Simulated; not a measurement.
# CH3FOSSi: an energy map over bond length O1–C2 and dihedral H6–O1–C2–Si4

Aim: map the energy of CH3FOSSi, SMILES OC1S[SiH]1F over two coordinates, and find its wells, ridges and stiffness.

Method: RKS PBE0-D4/def2-SVP; program: unnamed code.

### Step 1. The starting structure

SMILES `OC1S[SiH]1F`, 8 atoms, charge 0, spin multiplicity 1.

Atoms are counted from 1 here; the program's logs count them from 0.

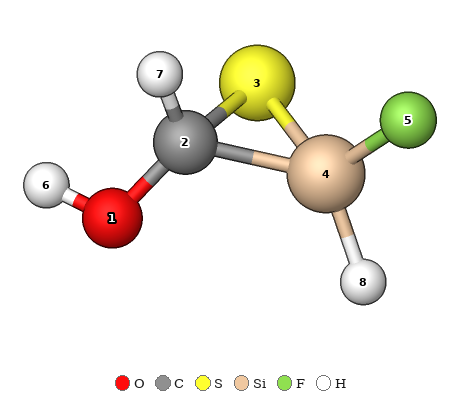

The starting geometry (oxygen red, carbon grey, sulfur yellow, silicon light orange, fluorine green, hydrogen white); atoms are numbered from 1 in the order of the file.

Coordinates:

```xyz
8
CH3FOSSi
O     1.3791   -0.2886   -1.0011
C     0.3697    0.4027   -0.3870
S     0.4695    0.5870    1.6178
Si   -0.9456   -0.5102    0.5499
F    -2.4922    0.0205    0.4846
H     2.1428    0.3084   -1.1272
H     0.1682    1.4226   -0.7731
H    -0.9993   -1.9995    0.5802
```

This geometry comes from a loose relaxation at PBE in a small basis, which is not shown.

### Step 2. The minimum at this level

input.yaml reads:

```yaml
crystal:
  periodic: [false, false, false]
  atoms:
    - { symbol: O, position_ang: [1.379107, -0.28863, -1.001074] }
    - { symbol: C, position_ang: [0.369676, 0.402718, -0.387016] }
    - { symbol: S, position_ang: [0.469499, 0.586996, 1.617753] }
    - { symbol: Si, position_ang: [-0.945604, -0.510162, 0.549887] }
    - { symbol: F, position_ang: [-2.492209, 0.020488, 0.484649] }
    - { symbol: H, position_ang: [2.142813, 0.308391, -1.127246] }
    - { symbol: H, position_ang: [0.168198, 1.422584, -0.773076] }
    - { symbol: H, position_ang: [-0.99928, -1.999486, 0.580224] }
basis:
  gaussian: { orbitals: def2-SVP }
hamiltonian:
  xc: pbe0
  dispersion: d4
output:
  forces: true
relax:
  f_tol: 0.003
  max_steps: 120
```

Run with:

```console
$ dft run input.yaml --threads 1 --pin off --max-ram 2560MiB --backend cpu --events-out ev --progress --plain --runs-dir out
```

What it wrote, shortened:

```text
Warning: RAYON_NUM_THREADS=1 ignored (pool sized by the plan → 1); use --threads N
[...]
Functional definition: PBE0
[...]
950 factors; integrals over basis functions are off by at most 5.9e-4 eV
[...]
mean field -24540.42492679 eV, -901.8439819620 hartree, gradient 8.7e-6 eV, S^2 0.000000; 0 other end points of the search recorded, 0 dependent functions left out
[...]
reference -24540.42494846 eV, -901.8439827585 hartree; 28, 28 occupied and 65, 65 virtual orbitals, 950 factors
relax step   1: F+E_penalty+E_count = -24540.58878313 eV  Δ(F+E_penalty+E_count) = +0.000e0 eV  max|allowed force component| = 6.620e-1 eV/Å  Δτ_max = 0.0000 Å  (27 SCF iters, accepted)
[...]
relax step   3: F+E_penalty+E_count = -24540.61847993 eV  Δ(F+E_penalty+E_count) = -6.439e-3 eV  max|allowed force component| = 1.377e-1 eV/Å  Δτ_max = 0.0147 Å  (31 SCF iters, accepted)
[...]
relax step   5: F+E_penalty+E_count = -24540.61982526 eV  Δ(F+E_penalty+E_count) = -9.271e-4 eV  max|allowed force component| = 3.228e-2 eV/Å  Δτ_max = 0.0091 Å  (31 SCF iters, accepted)
[...]
relax step   7: F+E_penalty+E_count = -24540.62003198 eV  Δ(F+E_penalty+E_count) = -1.461e-4 eV  max|allowed force component| = 1.413e-2 eV/Å  Δτ_max = 0.0059 Å  (24 SCF iters, accepted)
[...]
relax step   9: F+E_penalty+E_count = -24540.62005610 eV  Δ(F+E_penalty+E_count) = -2.350e-5 eV  max|allowed force component| = 3.465e-3 eV/Å  Δτ_max = 0.0038 Å  (24 SCF iters, accepted)
[...]
relax step  10: F+E_penalty+E_count = -24540.62005680 eV  Δ(F+E_penalty+E_count) = -7.069e-7 eV  max|allowed force component| = 9.762e-4 eV/Å  Δτ_max = 0.0003 Å  (20 SCF iters, accepted)
950 factors; integrals over basis functions are off by at most 5.4e-4 eV
mean field -24540.45552233 eV, -901.8451063274 hartree, gradient 1.2e-5 eV, S^2 0.000000; 1 other end points of the search recorded, 0 dependent functions left out
[...]
reference -24540.45554391 eV, -901.8451071204 hartree; 28, 28 occupied and 65, 65 virtual orbitals, 950 factors
Total energy: -24540.62007838 eV, -901.8511536508 hartree
Atom 0 at     1.363116    -0.275035    -0.999931 Å, force     0.000976    -0.000363    -0.000411 eV/Å
Atom 1 at     0.363552     0.410623    -0.376336 Å, force    -0.000974     0.000389     0.000647 eV/Å
Atom 2 at     0.484406     0.579491     1.567764 Å, force     0.000101     0.000335    -0.000270 eV/Å
Atom 3 at    -0.942828    -0.511723     0.537523 Å, force     0.000499    -0.000119     0.000758 eV/Å
Atom 4 at    -2.470477     0.022913     0.497614 Å, force    -0.000246    -0.000197    -0.000331 eV/Å
Atom 5 at     2.141142     0.291292    -1.075533 Å, force    -0.000485    -0.000330    -0.000077 eV/Å
Atom 6 at     0.145149     1.411716    -0.778559 Å, force     0.000219     0.000049     0.000176 eV/Å
Atom 7 at    -0.991860    -1.986378     0.571560 Å, force    -0.000089     0.000236    -0.000492 eV/Å
Dipole moment:     0.236728     0.049522    -0.279165 e Å
```

Run time: 54 s. Hardware: 1 thread of Arm Neoverse V1, shared host; peak memory 0.19 GiB.

Step by step:

| step | energy from step 1 (eV) | largest force component (eV/Å) |
| --- | --- | --- |
| 1 | 0.0000 | 0.6620 |
| 2 | -0.0233 | 0.3049 |
| 3 | -0.0297 | 0.1377 |
| 4 | -0.0301 | 0.1223 |
| 5 | -0.0310 | 0.0323 |
| 6 | -0.0311 | 0.0543 |
| 7 | -0.0312 | 0.0141 |
| 8 | -0.0312 | 0.0113 |
| 9 | -0.0313 | 0.0035 |
| 10 | -0.0313 | 0.0010 |

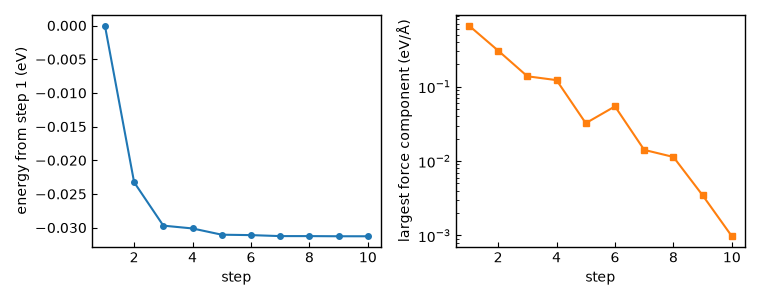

Energy and largest force along the relaxation.

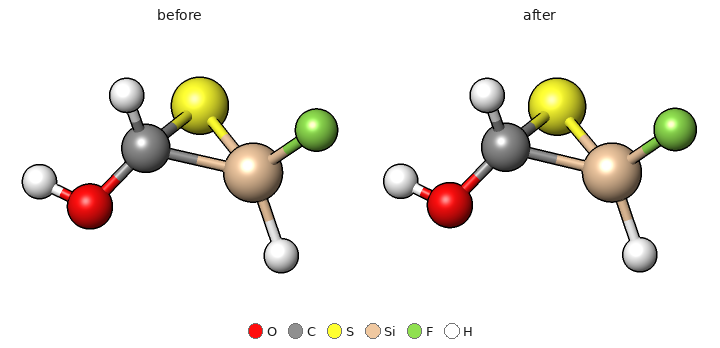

Before and after, at one scale.

Distances of close pairs at the start and the end, largest changes first:

| bond | before (Å) | after (Å) | change (Å) |
| --- | --- | --- | --- |
| C2–S3 | 2.016 | 1.955 | -0.061 |
| Si4–F5 | 1.636 | 1.619 | -0.017 |
| Si4–H8 | 1.491 | 1.476 | -0.015 |
| S3–Si4 | 2.085 | 2.071 | -0.014 |
| C2–Si4 | 1.855 | 1.842 | -0.013 |
| O1–H6 | 0.978 | 0.965 | -0.012 |
| C2–H7 | 1.109 | 1.101 | -0.008 |
| O1–C2 | 1.369 | 1.363 | -0.006 |

### Step 3. Plan of the scan

- bond length O1–C2: 11 values from 1.145 to 1.772 Å
- dihedral H6–O1–C2–Si4: 12 values from −180 to 150 °, periodic

Nothing else is relaxed (all other coordinates rigid). Energies count from the relaxed molecule at the same level. Points are written as (first, second).

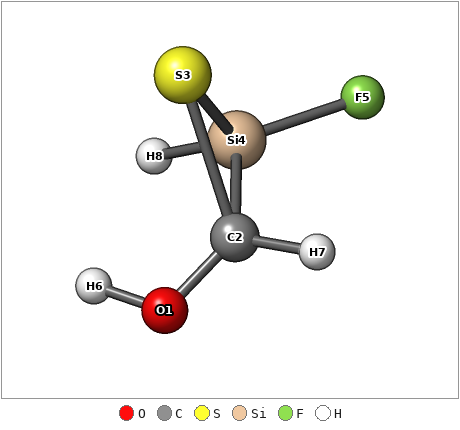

The geometry at (1.145 Å, −30°).

Below, 3 of the grid's runs; all are launched alike.

### Step 4. The run at (1.396 Å, −150°)

input.yaml reads:

```yaml
crystal:
  periodic: [false, false, false]
  atoms:
    - { symbol: O, position_ang: [1.363116, -0.275035, -0.999931] }
    - { symbol: C, position_ang: [0.33945, 0.427157, -0.3613] }
    - { symbol: S, position_ang: [0.529329, 0.714384, 1.563303] }
    - { symbol: Si, position_ang: [-0.894976, -0.485086, 0.656787] }
    - { symbol: F, position_ang: [-2.441975, -0.007728, 0.64884] }
    - { symbol: H, position_ang: [2.141142, 0.291292, -1.075533] }
    - { symbol: H, position_ang: [0.068241, 1.394528, -0.811087] }
    - { symbol: H, position_ang: [-0.887378, -1.955986, 0.777467] }
basis:
  gaussian: { orbitals: def2-SVP }
hamiltonian:
  xc: pbe0
  dispersion: d4
output:
  forces: true
```

Run with:

```console
$ dft run input.yaml --threads 1 --pin off --max-ram 2560MiB --backend cpu --events-out ev --progress --plain --runs-dir out
```

What it wrote, shortened:

```text
Warning: RAYON_NUM_THREADS=1 ignored (pool sized by the plan → 1); use --threads N
[...]
[... 1 set-up line as earlier in the session ...]
[...]
884 factors; integrals over basis functions are off by at most 1.5e-3 eV
[...]
mean field -24540.43404365 eV, -901.8443170006 hartree, gradient 1.2e-5 eV, S^2 0.000000; 0 other end points of the search recorded, 0 dependent functions left out
[...]
reference -24540.43406526 eV, -901.8443177946 hartree; 28, 28 occupied and 65, 65 virtual orbitals, 884 factors
Total energy: -24540.59831873 eV, -901.8503539984 hartree
Atom 0 at     1.363116    -0.275035    -0.999931 Å, force    -0.877180     0.467748     0.542508 eV/Å
Atom 1 at     0.339450     0.427157    -0.361300 Å, force     0.813384    -0.449064    -0.333027 eV/Å
Atom 2 at     0.529329     0.714384     1.563303 Å, force     0.018290    -0.019544    -0.130110 eV/Å
Atom 3 at    -0.894976    -0.485086     0.656787 Å, force     0.016791    -0.054385    -0.054748 eV/Å
Atom 4 at    -2.441975    -0.007728     0.648840 Å, force     0.019700     0.003626    -0.002757 eV/Å
Atom 5 at     2.141142     0.291292    -1.075533 Å, force    -0.056420     0.076770     0.016540 eV/Å
Atom 6 at     0.068241     1.394528    -0.811087 Å, force     0.065942    -0.032803    -0.042234 eV/Å
Atom 7 at    -0.887378    -1.955986     0.777467 Å, force    -0.000506     0.007652     0.003829 eV/Å
Dipole moment:     0.210180     0.042722    -0.239176 e Å
```

Wall time 4 s (1 thread of Arm Neoverse V1, shared host); peak memory 0.17 GiB.

On the map this point reads 2.1 kJ/mol.

### Step 5. The run at (1.145 Å, −30°)

input.yaml reads:

```yaml
crystal:
  periodic: [false, false, false]
  atoms:
    - { symbol: O, position_ang: [1.363116, -0.275035, -0.999931] }
    - { symbol: C, position_ang: [0.523504, 0.300903, -0.476125] }
    - { symbol: S, position_ang: [0.178955, 2.122982, -1.095772] }
    - { symbol: Si, position_ang: [0.942411, 1.602657, 0.757749] }
    - { symbol: F, position_ang: [0.015472, 1.780364, 2.073175] }
    - { symbol: H, position_ang: [2.141142, 0.291292, -1.075533] }
    - { symbol: H, position_ang: [-0.447714, -0.213931, -0.418238] }
    - { symbol: H, position_ang: [2.333131, 1.896973, 1.154543] }
basis:
  gaussian: { orbitals: def2-SVP }
hamiltonian:
  xc: pbe0
  dispersion: d4
output:
  forces: true
```

Run with:

```console
$ dft run input.yaml --threads 1 --pin off --max-ram 2560MiB --backend cpu --events-out ev --progress --plain --runs-dir out
```

What it wrote, shortened:

```text
Warning: RAYON_NUM_THREADS=1 ignored (pool sized by the plan → 1); use --threads N
[...]
[... 1 set-up line as earlier in the session ...]
[...]
879 factors; integrals over basis functions are off by at most 1.3e-3 eV
[...]
mean field -24538.70260227 eV, -901.7806877034 hartree, gradient 6.3e-5 eV, S^2 0.000000; 0 other end points of the search recorded, 0 dependent functions left out
[...]
reference -24538.70262352 eV, -901.7806884845 hartree; 28, 28 occupied and 65, 65 virtual orbitals, 879 factors
Total energy: -24538.87020111 eV, -901.7868468472 hartree
Atom 0 at     1.363116    -0.275035    -0.999931 Å, force    12.476009    -8.819688    -8.941272 eV/Å
Atom 1 at     0.523504     0.300903    -0.476125 Å, force   -11.947184     7.636296     8.770125 eV/Å
Atom 2 at     0.178955     2.122982    -1.095772 Å, force    -0.189677     1.030208    -0.392652 eV/Å
Atom 3 at     0.942411     1.602657     0.757749 Å, force    -1.048263     0.446409     0.642572 eV/Å
Atom 4 at     0.015472     1.780364     2.073175 Å, force    -0.011755     0.248418     0.198844 eV/Å
Atom 5 at     2.141142     0.291292    -1.075533 Å, force     0.649738    -0.522606    -0.295775 eV/Å
Atom 6 at    -0.447714    -0.213931    -0.418238 Å, force    -0.118215    -0.008252     0.064387 eV/Å
Atom 7 at     2.333131     1.896973     1.154543 Å, force     0.189347    -0.010785    -0.046229 eV/Å
Dipole moment:     0.485742    -0.255777    -0.005857 e Å
```

Wall time 4.1 s (1 thread of Arm Neoverse V1, shared host); peak memory 0.17 GiB.

Energy on the map's scale: 169 kJ/mol.

### Step 6. Grid point (1.208 Å, 120°)

input.yaml reads:

```yaml
crystal:
  periodic: [false, false, false]
  atoms:
    - { symbol: O, position_ang: [1.363116, -0.275035, -0.999931] }
    - { symbol: C, position_ang: [0.477307, 0.332592, -0.447304] }
    - { symbol: S, position_ang: [-1.00884, -0.720049, 0.264005] }
    - { symbol: Si, position_ang: [-1.120927, 0.609535, -1.31991] }
    - { symbol: F, position_ang: [-1.90379, 2.012623, -1.120881] }
    - { symbol: H, position_ang: [2.141142, 0.291292, -1.075533] }
    - { symbol: H, position_ang: [0.794341, 1.027775, 0.345084] }
    - { symbol: H, position_ang: [-1.34839, 0.170378, -2.71044] }
basis:
  gaussian: { orbitals: def2-SVP }
hamiltonian:
  xc: pbe0
  dispersion: d4
output:
  forces: true
```

Run with:

```console
$ dft run input.yaml --threads 1 --pin off --max-ram 2560MiB --backend cpu --events-out ev --progress --plain --runs-dir out
```

What it wrote, shortened:

```text
Warning: RAYON_NUM_THREADS=1 ignored (pool sized by the plan → 1); use --threads N
[...]
[... 1 set-up line as earlier in the session ...]
[...]
880 factors; integrals over basis functions are off by at most 1.4e-3 eV
[...]
mean field -24539.41532858 eV, -901.8068799123 hartree, gradient 1.0e-5 eV, S^2 0.000000; 0 other end points of the search recorded, 0 dependent functions left out
[...]
reference -24539.41534981 eV, -901.8068806922 hartree; 28, 28 occupied and 65, 65 virtual orbitals, 880 factors
Total energy: -24539.58091234 eV, -901.8129650033 hartree
Atom 0 at     1.363116    -0.275035    -0.999931 Å, force     8.380125    -5.428843    -4.658066 eV/Å
Atom 1 at     0.477307     0.332592    -0.447304 Å, force    -7.679160     5.391944     4.256122 eV/Å
Atom 2 at    -1.008840    -0.720049     0.264005 Å, force     0.101229    -0.220426     0.074081 eV/Å
Atom 3 at    -1.120927     0.609535    -1.319910 Å, force    -0.411242     0.425745     0.138419 eV/Å
Atom 4 at    -1.903790     2.012623    -1.120881 Å, force    -0.289235     0.128348    -0.014965 eV/Å
Atom 5 at     2.141142     0.291292    -1.075533 Å, force     0.197454    -0.438581    -0.051496 eV/Å
Atom 6 at     0.794341     1.027775     0.345084 Å, force    -0.279870     0.213778     0.311375 eV/Å
Atom 7 at    -1.348390     0.170378    -2.710440 Å, force    -0.019299    -0.071965    -0.055470 eV/Å
Dipole moment:     0.601416     0.229483    -0.245687 e Å
```

Wall time 4 s (1 thread of Arm Neoverse V1, shared host); peak memory 0.17 GiB.

On the map this point reads 100 kJ/mol.

### Step 7. Energy over the grid

132 points were computed. Energies in kJ/mol, from the relaxed molecule at the same level:

| dihedral H6–O1–C2–Si4 (°) ↓, bond length O1–C2 (Å) → | 1.145 | 1.208 | 1.270 | 1.333 | 1.396 | 1.459 | 1.521 | 1.584 | 1.647 | 1.709 | 1.772 |
| --- | --- | --- | --- | --- | --- | --- | --- | --- | --- | --- | --- |
| 150 | 178 | 88 | 39 | 17 | 16 | 27 | 47 | 73 | 101 | 132 | 163 |
| 120 | 192 | 100 | 50 | 26 | 23 | 33 | 52 | 77 | 105 | 135 | 165 |
| 90 | 195 | 103 | 52 | 28 | 24 | 34 | 53 | 78 | 106 | 135 | 166 |
| 60 | 190 | 98 | 47 | 24 | 21 | 32 | 51 | 76 | 105 | 135 | 165 |
| 30 | 180 | 90 | 40 | 19 | 17 | 28 | 48 | 74 | 104 | 134 | 165 |
| 0 | 170 | 82 | 34 | 14 | 13 | 26 | 46 | 73 | 103 | 133 | 165 |
| −30 | 169 | 81 | 34 | 14 | 13 | 25 | 45 | 72 | 101 | 132 | 163 |
| −60 | 180 | 90 | 40 | 18 | 15 | 26 | 45 | 71 | 100 | 130 | 161 |
| −90 | 187 | 94 | 42 | 18 | 15 | 25 | 44 | 69 | 98 | 128 | 159 |
| −120 | 170 | 80 | 31 | 10 | 8 | 19 | 39 | 65 | 95 | 125 | 156 |
| −150 | 155 | 68 | 22 | 2 | 2 | 15 | 36 | 63 | 93 | 124 | 156 |
| −180 | 160 | 72 | 26 | 6 | 6 | 19 | 40 | 66 | 96 | 127 | 159 |

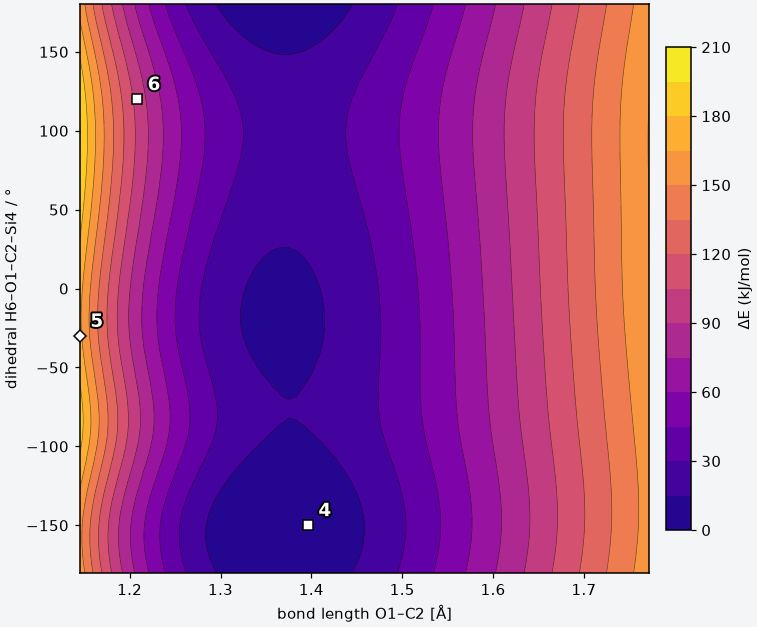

The map; numbers mark the steps of this session that print a point's run. The picture shows filled contours.

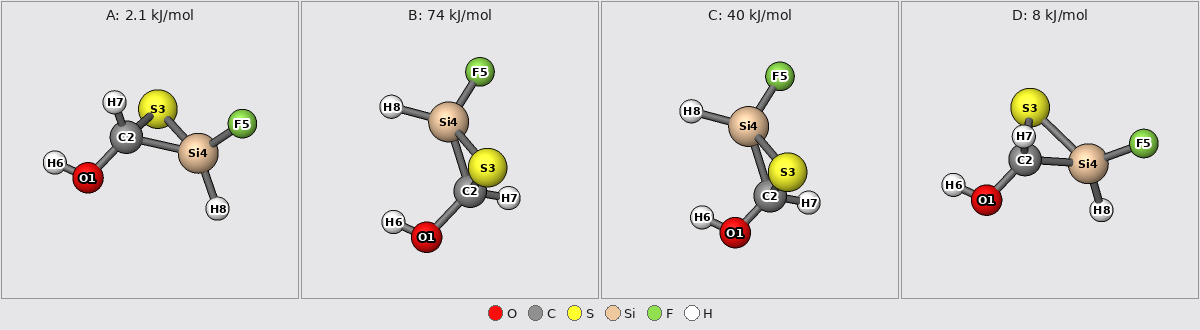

Structures on the grid, at one scale: A at (1.396 Å, −150°); B at (1.584 Å, 30°); C at (1.270 Å, 30°); D at (1.396 Å, −120°).

On the same grid, dipole moment (D):

```tsv
dihedral H6–O1–C2–Si4 (°) ↓, bond length O1–C2 (Å) →	1.145	1.208	1.270	1.333	1.396	1.459	1.521	1.584	1.647	1.709	1.772
150	3.80	3.38	3.01	2.68	2.38	2.12	1.91	1.73	1.58	1.47	1.40
120	3.69	3.31	2.98	2.70	2.45	2.24	2.08	1.94	1.84	1.76	1.71
90	3.50	3.18	2.91	2.67	2.48	2.32	2.20	2.10	2.03	1.99	1.96
60	3.49	3.19	2.93	2.72	2.54	2.40	2.29	2.21	2.16	2.13	2.12
30	3.41	3.11	2.86	2.64	2.47	2.34	2.24	2.17	2.14	2.12	2.13
0	3.08	2.79	2.55	2.34	2.18	2.07	1.99	1.95	1.94	1.95	1.98
−30	2.64	2.35	2.11	1.91	1.77	1.67	1.62	1.60	1.62	1.66	1.72
−60	2.31	2.00	1.75	1.54	1.39	1.29	1.24	1.23	1.26	1.32	1.40
−90	2.21	1.88	1.59	1.34	1.14	1.00	0.91	0.87	0.89	0.95	1.04
−120	2.36	2.00	1.69	1.39	1.14	0.92	0.74	0.62	0.57	0.60	0.68
−150	2.87	2.49	2.15	1.83	1.54	1.29	1.06	0.88	0.74	0.66	0.65
−180	3.48	3.08	2.71	2.37	2.07	1.79	1.56	1.36	1.20	1.08	1.01
```

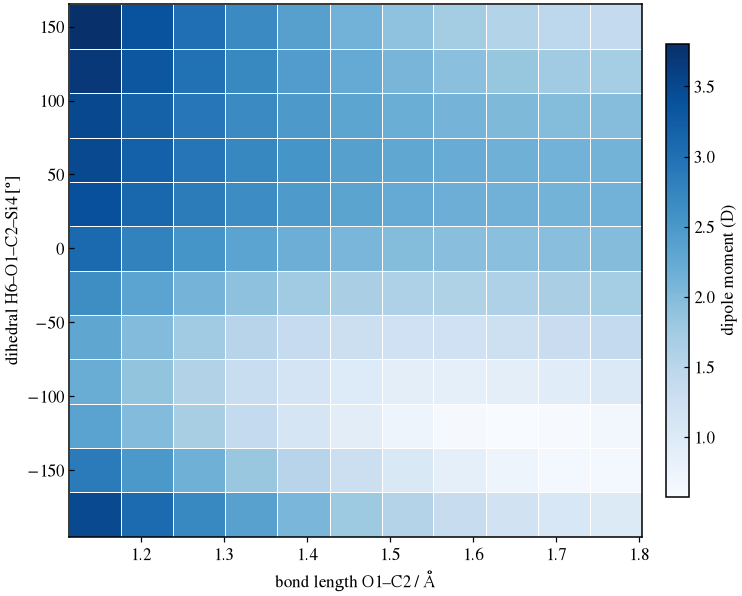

The dipole moment over the grid. Drawn: one coloured cell a grid point.

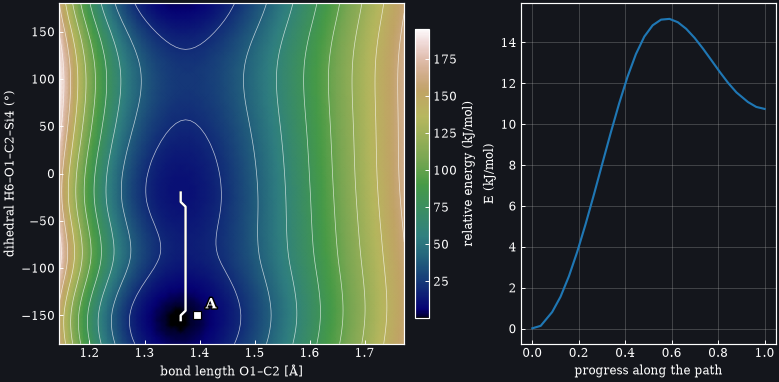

The easiest path on the interpolated surface, from A. In the figure: a smooth colour map, a line along the lowest path, the energy along the path at the right.

### Step 8. What came out

| quantity | value |
| --- | --- |
| lowest point | (1.396 Å, −150°), 2.1 kJ/mol |
| highest computed point | (1.145 Å, 90°), 193 kJ/mol above the lowest |
| dipole moment (D) | 0.57 at (1.647 Å, −120°) to 3.80 at (1.145 Å, 150°); 1.54 at the lowest point |
| time for the whole task | 11 min on 1 thread, shared host |

**Reading.** The lowest computed point is at (1.396 Å, −150°), 2.1 kJ/mol from the relaxed molecule at the same level. The grid is coarse, so the lowest point of the scanned range may lie between grid points; coordinates that were held can hide deeper minima. There is a further well near (1.396 Å, −30°) (11 kJ/mol above the lowest at that grid point). The highest computed point, (1.145 Å, 90°), lies 193 kJ/mol above the lowest. On the interpolated surface the easiest way out of the lowest well to the well at (1.396 Å, −30°) passes a barrier of about 15 kJ/mol. Round the minimum the two coordinates are nearly uncoupled.
